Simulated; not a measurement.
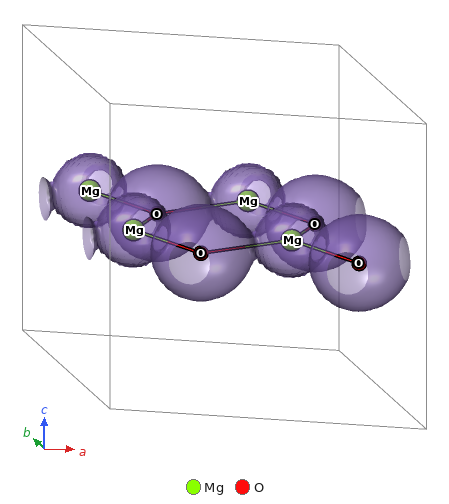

MgO (slab). Isosurface of the valence charge density (pseudo) at 0.3 e/Å³ (purple), seen slightly off an axis. Sticks mark near contacts.

A point of a scan over the structure, not its minimum; not relaxed (largest force 0.7 eV/Å); PAW files of the earlier set (soft_1).

Computed with DFT PBE, scalar-relativistic, plane waves, PAW.

Input file:

```
crystal:
  lattice:
    - [3.391, 0.0, 0.0]
    - [-1.6955, 2.9366921442, 0.0]
    - [0.0, 0.0, 28.0]
  atoms:
    - { symbol: Mg, position: [0.3333333333, 0.6666666667, 0.5025535714] }
    - { symbol: O, position: [0.6666666667, 0.3333333333, 0.4974464286] }
  periodic: [true, true, false]
basis:
  ecutwfc: 420
kpoints:
  mp_grid: { grid: [9, 9, 1] }
hamiltonian:
  xc: pbe
  pseudopotentials: { kind: paw, paw: { folder: soft_1 } }
scf:
  occupations: { method: gaussian, width: 0.02 }
output:
  forces: true
  stress: true
  eigenvalues: true
  write_density: true
  write_potential: true
  elf: true
  volumetric_format: npy
```

Command:

```sh
dft run input.yaml --threads 1 --pin off --max-ram 3072MiB --backend cpu --events-out ev --progress --plain --runs-dir out
```

What does this surface tell about the bonding?

At this value the density is joined into sheets; it holds about 85 % of the electrons treated as valence (semicore included). It bridges the sampled Mg–O (1.96 Å) contact, where the density stays above the isovalue. On the grid the lowest density along these lines, outside the cores, is 0.39 e/Å³ (Mg–O, 1.96 Å).

Metal or insulator at this level of theory?

It is gapped, with a Kohn–Sham gap of 3.0 eV on the k-point mesh, an upper bound to the gap of this method.

Time and hardware: the PBE single point behind this (2 atoms in its input) took 6.6 s of wall time on one thread of Arm Neoverse V1, with a peak memory of 0.38 GiB. The host was shared, and the program was a development build.
